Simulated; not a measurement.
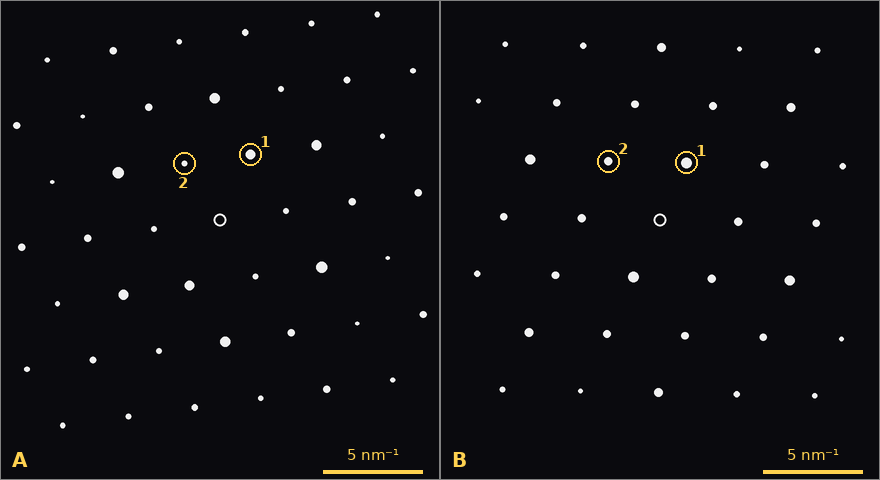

Kinematic electron diffraction patterns (200 kV, B = 0.5 Å², same scale) along [010] of the run's own cell, for the start and the end of one relaxation of As2O with DFT PBE, scalar-relativistic, plane waves, PAW. k mesh 8×8×10. The start is a generated model structure, and the relaxation ends in the nearest stationary point of its symmetry, not necessarily the ground state. Spot 1 is -2 0 0 and spot 2 is -1 0 1 in both.

Start structure:

```
As O
1.0
     5.45384    0.00000    0.00000
     0.00000    5.45384    0.00000
     0.00000    0.00000    3.51282
As O
4 2
Direct
  0.30600 0.30600 0.00000
  0.19400 0.80600 0.50000
  0.69400 0.69400 0.00000
  0.80600 0.19400 0.50000
  0.00000 0.00000 0.00000
  0.50000 0.50000 0.50000
```

> Which pattern belongs to the start structure, and which to the relaxed one?

A is the start: its cell gives d(1) = 2.727 Å, d(2) = 2.953 Å and an angle of 57.2°. B is the relaxed structure, with d(1) = 3.133 Å (+14.9 %), d(2) = 2.520 Å (-14.7 %) and 66.3°.

> Name reflections whose intensity changes strongly on relaxation.

1 0 -1 goes from 5.9 to 31 % of the strongest spot; 4 0 0 goes from 4.8 to 22 % of the strongest spot; 3 0 1 goes from 65 to 20 % of the strongest spot.

> Summarise the relaxation behind the change.

The volume changed by +3.4 % to 18.01 Å³ an atom; with the mean shift removed, the atoms moved by up to 0.89 Å relative to the cell; the space group stayed P4_2/mnm (No. 136); the free energy fell by 480 meV an atom. Relaxed cell: a = 6.266 Å, b = 6.266 Å, c = 2.753 Å, α = 90.00°, β = 90.00°, γ = 90.00°.

Time and hardware: the PBE cell relaxation behind this (6 atoms in its input) took 8.9 min (wall time) on one thread of Arm Neoverse V2, with a peak memory of 0.59 GiB. The command was `dft run input.yaml --threads 1 --pin off --max-ram 2560MiB --backend cpu --events-out ev --progress --plain --runs-dir out`. The host was shared, so the time is rough. The program was a development build.
